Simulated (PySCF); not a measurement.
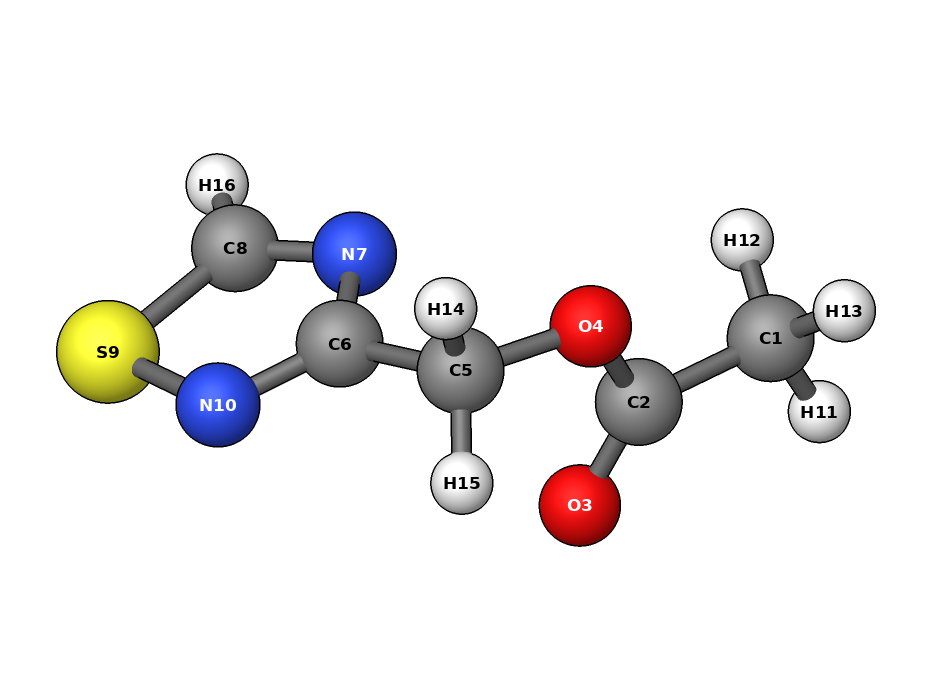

Every bond is drawn as one stick. The computed structure is the end point of a PBE0-D3(BJ)/def2-SVP optimisation. No frequency run is at hand to confirm it as a minimum. Level of theory: PBE0/pcSseg-1 in chloroform (IEF-PCM) (PySCF 2.14.0).

Question. Which bond between heavy atoms has the highest Mayer bond order?

Answer. C2–O3, 1.94, at a length of 1.201 Å.

Question. Which bond between heavy atoms has the lowest Mayer bond order?

Answer. O4–C5, 0.88, at 1.409 Å.

List the Mayer bond orders of C1–C2, C2–O3, C2–O4, O4–C5, C5–C6, C6–N7, C6–N10, N7–C8, C8–S9, S9–N10 (bonds between heavy atoms, one of each equivalent set).

```json
{"bond": "C1–C2", "Mayer order": "1.01", "length (Å)": "1.496"}
{"bond": "C2–O3", "Mayer order": "1.94", "length (Å)": "1.201"}
{"bond": "C2–O4", "Mayer order": "1.07", "length (Å)": "1.347"}
{"bond": "O4–C5", "Mayer order": "0.88", "length (Å)": "1.409"}
{"bond": "C5–C6", "Mayer order": "0.99", "length (Å)": "1.503"}
{"bond": "C6–N7", "Mayer order": "1.28", "length (Å)": "1.364"}
{"bond": "C6–N10", "Mayer order": "1.58", "length (Å)": "1.309"}
{"bond": "N7–C8", "Mayer order": "1.62", "length (Å)": "1.301"}
{"bond": "C8–S9", "Mayer order": "1.23", "length (Å)": "1.717"}
{"bond": "S9–N10", "Mayer order": "1.16", "length (Å)": "1.655"}
```

Cost: the PBE0/pcSseg-1 NMR shielding run behind this (16 atoms in its input) took 40 s on one thread of Arm Neoverse V1, with a peak memory of 1 GiB. The host was shared with other jobs, which can slow a run.
